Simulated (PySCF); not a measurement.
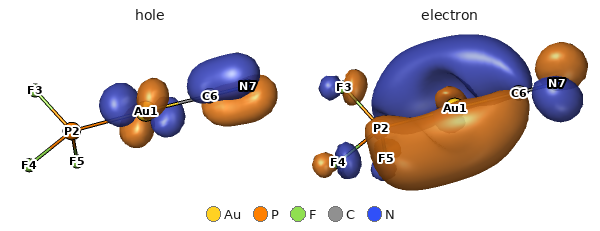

Figure. Au(PF3)(CN) (CAuF$_{3}$NP). Leading natural transition orbital pair of S₃ (TDA singlet states); the surfaces enclose about 70 % of each orbital's density.

Method: LC-wPBE/def2-SVPD; geometry: GFN2-xTB; program: PySCF. Core potentials replace the inner electrons of Au; spin–orbit coupling isn't included. This is a single-reference result, which may miss multireference character in this system. No frequency check shows the geometry to be a minimum. GFN2-xTB bond lengths at metals and heavier atoms can be off by up to 0.1 Å and shapes distorted, which carries into these values.

Cartesian coordinates (Å):

```
Au1     -0.6403    0.0050    0.0307
P2       1.6672    0.0041    0.0189
F3       2.5330   -1.1870    0.5950
F4       2.5839    1.1519    0.6097
F5       2.3445   -0.0010   -1.4062
C6      -2.5800   -0.0065   -0.0469
N7      -3.7277   -0.0133   -0.0875
```

Question: Where does the state lie, and where do hole and electron sit?

Answer: 6.14 eV (202 nm), f = 0.000 (dark), mixed metal–ligand; the leading pair carries 71 %; hole on Au1 (39 %), N7 (34 %) and C6 (22 %), electron on Au1 (40 %), P2 (25 %) and N7 (13 %) (shares are of the whole state, not of the leading pair alone); their centroids lie 1.5 Å apart. In canonical orbitals it is mainly HOMO−1 → LUMO (56 %). The HOMO–LUMO gap is 11.24 eV.

Run time: 13 min on 1 thread of Intel(R) Xeon(R) Processor @ 2.50GHz (Skylake/Cascade Lake), with other jobs on the host, peak memory 0.84 GiB.
